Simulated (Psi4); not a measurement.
**GeN2H4: geometry relaxation (part 1 of 5)**

System: GeN2H4.
Method: PBE0/def2-SVPD, RKS (Psi4 1.11).

The geometry comes from this level: PBE0-D4/def2-TZVP (4 decimals).

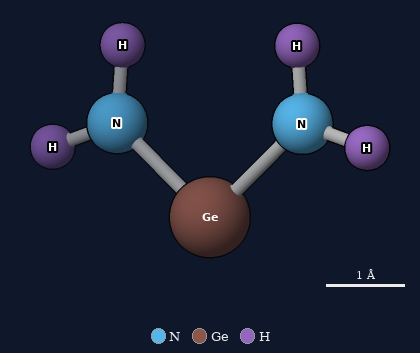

*The structure as given in the input (ball-and-stick view, seen at a tilt). Sticks mark near contacts.*

## Input (calc.py)
```python
import psi4
from rdkit import Chem

psi4.set_memory(1600000000)
psi4.set_num_threads(1)
psi4.core.set_output_file('geh4n2.out', False)

rd = Chem.SDMolSupplier('geh4n2.sdf', removeHs=False, sanitize=False)[0]
xyz = rd.GetConformer().GetPositions()
atoms = '\n'.join(f'{a.GetSymbol()} {x:.4f} {y:.4f} {z:.4f}' for a, (x, y, z) in zip(rd.GetAtoms(), xyz))
mol = psi4.geometry('0 1\n' + atoms + '\nsymmetry c1')

psi4.set_options({
    'basis': 'def2-SVPD',
})

energy_value = psi4.optimize("PBE0")
print(f'total energy {energy_value:.8f} hartree = {energy_value * 27.211386:.5f} eV')
print(mol.to_string(dtype='xyz', units='Angstrom'))
for k, v in sorted(psi4.core.scalar_variables().items()):
    print(f'{k:45s} {v:18.10f}')
```

## File geh4n2.sdf
```

     RDKit          3D

  7  6  0  0  0  0  0  0  0  0999 V2000
   -1.1797    0.0921   -0.6839 N   0  0  0  0  0  0  0  0  0  0  0  0
   -0.0697   -1.2376   -0.1025 Ge  0  0  0  0  0  3  0  0  0  0  0  0
    1.1947   -0.1650    0.6650 N   0  0  0  0  0  0  0  0  0  0  0  0
   -2.0299   -0.1240   -1.1764 H   0  0  0  0  0  0  0  0  0  0  0  0
   -1.0478    1.0847   -0.5666 H   0  0  0  0  0  0  0  0  0  0  0  0
    1.1916    0.8425    0.7022 H   0  0  0  0  0  0  0  0  0  0  0  0
    2.0020   -0.5607    1.1165 H   0  0  0  0  0  0  0  0  0  0  0  0
  2  1  1  0
  3  2  2  0
  4  1  1  0
  5  1  1  0
  6  3  1  0
  7  3  1  0
M  CHG  2   2  -1   3   1
M  END
$$$$
```

Run on 1 thread of Intel Xeon @ 2.50GHz (Skylake/Cascade Lake), 96 GiB of memory available, shared host.

Run as:
```bash
python calc.py
```

## What the program printed
```
gradient() will perform analytic gradient computation.

   => Loading Basis Set <=

    Name: DEF2-SVPD
    Role: ORBITAL
    Keyword: BASIS

         ---------------------------------------------------------
                                   SCF
                              RKS Reference
                        1 Threads,   1525 MiB Core
         ---------------------------------------------------------

  ==> Geometry <==

    Molecular point group: c1
    Full point group: C1

    Geometry (in Angstrom), charge = 0, multiplicity = 1:

       Center              X                  Y                   Z               Mass
    ------------   -----------------  -----------------  -----------------  -----------------
         N           -1.134159082329     0.953317766042    -0.610613975400    14.003074004430
         GE          -0.024159082329    -0.376382233958    -0.029213975400    73.921177761000
         N            1.240240917671     0.696217766042     0.738286024600    14.003074004430
         H           -1.984359082329     0.737217766042    -1.103113975400     1.007825032230
         H           -1.002259082329     1.945917766042    -0.493313975400     1.007825032230
         H            1.237140917671     1.703717766042     0.775486024600     1.007825032230
         H            2.047540917671     0.300517766042     1.189786024600     1.007825032230

  Running in c1 symmetry.

  Rotational constants: A =      0.45377  B =      0.25168  C =      0.16189 [cm^-1]
  Rotational constants: A =  13603.57162  B =   7545.18011  C =   4853.31070 [MHz]
  Nuclear repulsion =  186.522419598915889

  Charge       = 0
  Multiplicity = 1
  Electrons    = 50
  Nalpha       = 25
  Nbeta        = 25

  ==> Algorithm <==

  SCF Algorithm Type is DF.
  DIIS enabled.
  MOM disabled.
  Fractional occupation disabled.
  Guess Type is SAD.
  Energy threshold   = 1.00e-08
  Density threshold  = 1.00e-08
  Integral threshold = 1.00e-12

  ==> Primary Basis <==

  Basis Set: DEF2-SVPD
    Blend: DEF2-SVPD
    Number of shells: 46
    Number of basis functions: 110
    Number of Cartesian functions: 118
    Spherical Harmonics?: true
    Max angular momentum: 2

  ==> DFT Potential <==

   => LibXC <=

    Version 7.1.2

   => Composite Functional: PBE0 <=

    PBE0 Hyb-GGA Exchange-Correlation Functional

    Deriv               =              1
    GGA                 =           TRUE
    Meta                =          FALSE

    Exchange Hybrid     =           TRUE
    MP2 Hybrid          =          FALSE

   => Exchange Functionals <=

    0.7500   Perdew, Burke & Ernzerhof

   => Exact (HF) Exchange <=

    0.2500               HF

   => Correlation Functionals <=

    1.0000   Perdew, Burke & Ernzerhof

   => LibXC Density Thresholds  <==

    XC_HYB_GGA_XC_PBEH:  1.00E-15

   => Molecular Quadrature <=

    Radial Scheme          =       TREUTLER
    Pruning Scheme         =           NONE
    Nuclear Scheme         =       TREUTLER

    Blocking Scheme        =         OCTREE
    BS radius alpha        =              1
    Pruning alpha          =              1
    Radial Points          =             75
    Spherical Points       =            302
    Total Points           =         152544
    Total Blocks           =           1186
    Max Points             =            256
    Max Functions          =            109
    Weights Tolerance      =       1.00E-15

   => Loading Basis Set <=

    Name: (DEF2-SVPD AUX)
    Role: JKFIT
    Keyword: DF_BASIS_SCF

  ==> Integral Setup <==

  DFHelper Memory: AOs need 0.049 GiB; user supplied 0.710 GiB.
  SCF_SUBTYPE=INCORE selected. In-core MEM_DF algorithm will be used.
  Using in-core AOs.

  ==> MemDFJK: Density-Fitted J/K Matrices <==

    J tasked:                   Yes
    K tasked:                   Yes
    wK tasked:                   No
    Memory [MiB]:               727
    Algorithm:                 Core
    Schwarz Cutoff:           1E-12
    Mask sparsity (%):       0.3636
    Fitting Condition:        1E-10

   => Auxiliary Basis Set <=

  Basis Set: (DEF2-SVPD AUX)
    Blend: DEF2-UNIVERSAL-JKFIT
    Number of shells: 134
    Number of basis functions: 492
    Number of Cartesian functions: 637
    Spherical Harmonics?: true
    Max angular momentum: 5

  Cached 100.0% of DFT collocation blocks in 0.407 [GiB].

  Minimum eigenvalue in the overlap matrix is 2.9352456620E-04.
  Reciprocal condition number of the overlap matrix is 3.9069090841E-05.
    Using symmetric orthogonalization.

  ==> Pre-Iterations <==

  SCF Guess: Superposition of Atomic Densities via on-the-fly atomic UHF (no occupation information).

   -------------------------
    Irrep   Nso     Nmo
   -------------------------
     A        110     110
   -------------------------
    Total     110     110
   -------------------------

  ==> Iterations <==

                           Total Energy        Delta E     RMS |[F,P]|

   @DF-RKS iter SAD: -2184.40721552292644   -2.18441e+03   0.00000e+00
   @DF-RKS iter   1: -2186.85740748740773   -2.45019e+00   2.20465e-02 DIIS/ADIIS
   @DF-RKS iter   2: -2185.23893865458331    1.61847e+00   3.76074e-02 DIIS/ADIIS
   @DF-RKS iter   3: -2188.21398813450514   -2.97505e+00   1.99692e-03 DIIS/ADIIS
   @DF-RKS iter   4: -2188.22257039536998   -8.58226e-03   5.27781e-04 DIIS/ADIIS
   @DF-RKS iter   5: -2188.22384479187667   -1.27440e-03   1.63431e-04 DIIS/ADIIS
   @DF-RKS iter   6: -2188.22399307609658   -1.48284e-04   2.39046e-05 DIIS
   @DF-RKS iter   7: -2188.22399633484793   -3.25875e-06   1.61866e-06 DIIS
   @DF-RKS iter   8: -2188.22399635322336   -1.83754e-08   3.66587e-07 DIIS
   @DF-RKS iter   9: -2188.22399635398233   -7.58973e-10   8.62100e-08 DIIS
   @DF-RKS iter  10: -2188.22399635404645   -6.41194e-11   1.84572e-08 DIIS
   @DF-RKS iter  11: -2188.22399635404554    9.09495e-13   9.83224e-09 DIIS
  Energy and wave function converged.

  ==> Post-Iterations <==

   Electrons on quadrature grid:
      Ntotal   =   49.9999780310 ; deviation = -2.197e-05

    Orbital Energies [Eh]
    ---------------------

    Doubly Occupied:

       1A   -399.039589     2A    -49.878350     3A    -44.373787
       4A    -44.372325     5A    -44.371300     6A    -14.374265
       7A    -14.374237     8A     -6.262153     9A     -4.422152
      10A     -4.418163    11A     -4.413953    12A     -1.218349
      13A     -1.215942    14A     -1.215161    15A     -1.212175
      16A     -1.208894    17A     -0.861105    18A     -0.834645
      19A     -0.534113    20A     -0.508719    21A     -0.490754
      22A     -0.397791    23A     -0.303786    24A     -0.259010
      25A     -0.252244

    Virtual:

      26A     -0.025315    27A      0.023045    28A      0.024866
      29A      0.064275    30A      0.091893    31A      0.103001
      32A      0.104233    33A      0.128605    34A      0.153938
      35A      0.154918    36A      0.166762    37A      0.195022
      38A      0.196687    39A      0.216204    40A      0.241077
      41A      0.241547    42A      0.242094    43A      0.248601
      44A      0.271537    45A      0.292236    46A      0.310870
      47A      0.342111    48A      0.371087    49A      0.388761
      50A      0.389501    51A      0.396977    52A      0.408227
      53A      0.420030    54A      0.448103    55A      0.458796
      56A      0.459135    57A      0.497287    58A      0.524178
      59A      0.542683    60A      0.576797    61A      0.577487
      62A      0.581082    63A      0.645786    64A      0.659276
      65A      0.698418    66A      0.725962    67A      0.746436
      68A      0.782135    69A      0.813696    70A      0.861284
      71A      0.905164    72A      0.950241    73A      1.049677
      74A      1.053937    75A      1.072297    76A      1.098289
      77A      1.168441    78A      1.313172    79A      1.392040
      80A      1.602248    81A      1.602561    82A      1.613221
      83A      1.685539    84A      1.742514    85A      1.767602
      86A      1.770737    87A      1.832318    88A      1.875621
      89A      1.886837    90A      1.971569    91A      2.021294
      92A      2.213148    93A      2.250829    94A      2.285267
      95A      2.335459    96A      2.534127    97A      2.546547
      98A      2.551069    99A      2.567013   100A      2.586971
     101A      2.588350   102A      2.673971   103A      2.678143
     104A      2.735537   105A      2.952712   106A      3.027543
     107A      3.293807   108A      3.298459   109A      3.496570
     110A      3.535096

    Final Occupation by Irrep:
              A
    DOCC [    25 ]
    NA   [    25 ]
    NB   [    25 ]

  @DF-RKS Final Energy: -2188.22399635404554

   => Energetics <=

    Nuclear Repulsion Energy =            186.5224195989158886
    One-Electron Energy =               -3418.0825036895803350
    Two-Electron Energy =                1114.3156274415728149
    DFT Exchange-Correlation Energy =     -70.9795397049536945
    Empirical Dispersion Energy =           0.0000000000000000
    VV10 Nonlocal Energy =                  0.0000000000000000
    Total Energy =                      -2188.2239963540455392

Computation Completed

Properties will be evaluated at   0.000000,   0.000000,   0.000000 [a0]

Properties computed using the SCF density matrix

 Multipole Moments:

 ------------------------------------------------------------------------------------
     Multipole            Electronic (a.u.)      Nuclear  (a.u.)        Total (a.u.)
 ------------------------------------------------------------------------------------

 L = 1.  Multiply by 2.5417464519 to convert [e a0] to [Debye]
 Dipole X            :         -0.4694395            0.5055884            0.0361489
 Dipole Y            :         -7.3308590            7.9177414            0.5868824
 Dipole Z            :         -0.5710270            0.6192656            0.0482385
 Magnitude           :                                                    0.5899700

 ------------------------------------------------------------------------------------

	total time  =          8 seconds =       0.13 minutes

         ------------------------------------------------------------
                                   SCF GRAD
         ------------------------------------------------------------

  ==> Geometry <==

    Molecular point group: c1
    Full point group: C1

    Geometry (in Angstrom), charge = 0, multiplicity = 1:

       Center              X                  Y                   Z               Mass
    ------------   -----------------  -----------------  -----------------  -----------------
         N           -1.134159082329     0.953317766042    -0.610613975400    14.003074004430
         GE          -0.024159082329    -0.376382233958    -0.029213975400    73.921177761000
         N            1.240240917671     0.696217766042     0.738286024600    14.003074004430
         H           -1.984359082329     0.737217766042    -1.103113975400     1.007825032230
         H           -1.002259082329     1.945917766042    -0.493313975400     1.007825032230
         H            1.237140917671     1.703717766042     0.775486024600     1.007825032230
         H            2.047540917671     0.300517766042     1.189786024600     1.007825032230

  Nuclear repulsion =  186.522419598915889

  ==> Basis Set <==

  Basis Set: DEF2-SVPD
    Blend: DEF2-SVPD
    Number of shells: 46
    Number of basis functions: 110
    Number of Cartesian functions: 118
    Spherical Harmonics?: true
    Max angular momentum: 2

  ==> DFJKGrad: Density-Fitted SCF Gradients <==

    Gradient:                    1
    J tasked:                  Yes
    K tasked:                  Yes
    wK tasked:                  No
    Integrals threads:           1
    Memory [MiB]:             1144
    Schwarz Cutoff:          1E-12
    Fitting Condition:       1E-10

   => Auxiliary Basis Set <=

  Basis Set: (DEF2-SVPD AUX)
    Blend: DEF2-UNIVERSAL-JKFIT
    Number of shells: 134
    Number of basis functions: 492
    Number of Cartesian functions: 637
    Spherical Harmonics?: true
    Max angular momentum: 5

   => Molecular Quadrature <=

    Radial Scheme          =       TREUTLER
    Pruning Scheme         =           NONE
    Nuclear Scheme         =       TREUTLER

    Blocking Scheme        =         OCTREE
    BS radius alpha        =              1
    Pruning alpha          =              1
    Radial Points          =             75
    Spherical Points       =            302
    Total Points           =         152544
    Total Blocks           =           1186
    Max Points             =            256
    Max Functions          =            109
    Weights Tolerance      =       1.00E-15

  -Total Gradient:
     Atom            X                  Y                   Z
    ------   -----------------  -----------------  -----------------
       1       -0.001545455128     0.001398950988    -0.000828061959
       2        0.000293633225     0.004157746696     0.000271717680
       3        0.001682908478     0.001039114603     0.000987112187
       4        0.003340498118     0.000694687004     0.001990889747
       5       -0.000611619019    -0.004309907351    -0.000532660950
       6        0.000069230343    -0.004366208879    -0.000162401869
       7       -0.003228503923     0.001400277366    -0.001725017535

	total time  =          3 seconds =       0.05 minutes

    			-----------------------------------------

    			 OPTKING 3.0: for geometry optimizations

    			        with contributions from

    			-----------------------------------------

	                            ===> Fragment 1 <==

	 Z (Atomic Numbers)          Masses                          Geom
	       7.000000            14.003074         -2.14325005  1.80150949 -1.15389318
	      32.000000            73.921178         -0.04565405 -0.71125934 -0.05520641
	       7.000000            14.003074          2.34371566  1.31566090  1.39515839
	       1.000000             1.007825         -3.74989520  1.39313967 -2.08458330
	       1.000000             1.007825         -1.89399517  3.67725164 -0.93222831
	       1.000000             1.007825          2.33785751  3.21955997  1.46545620
	       1.000000             1.007825          3.86929157  0.56789627  2.24836973
```

Cost: the Psi4 run behind this (7 atoms in its input) took 38 s of wall time on one thread of Intel Xeon Platinum 8259CL (Skylake/Cascade Lake). The machine was shared, so the time is rough.
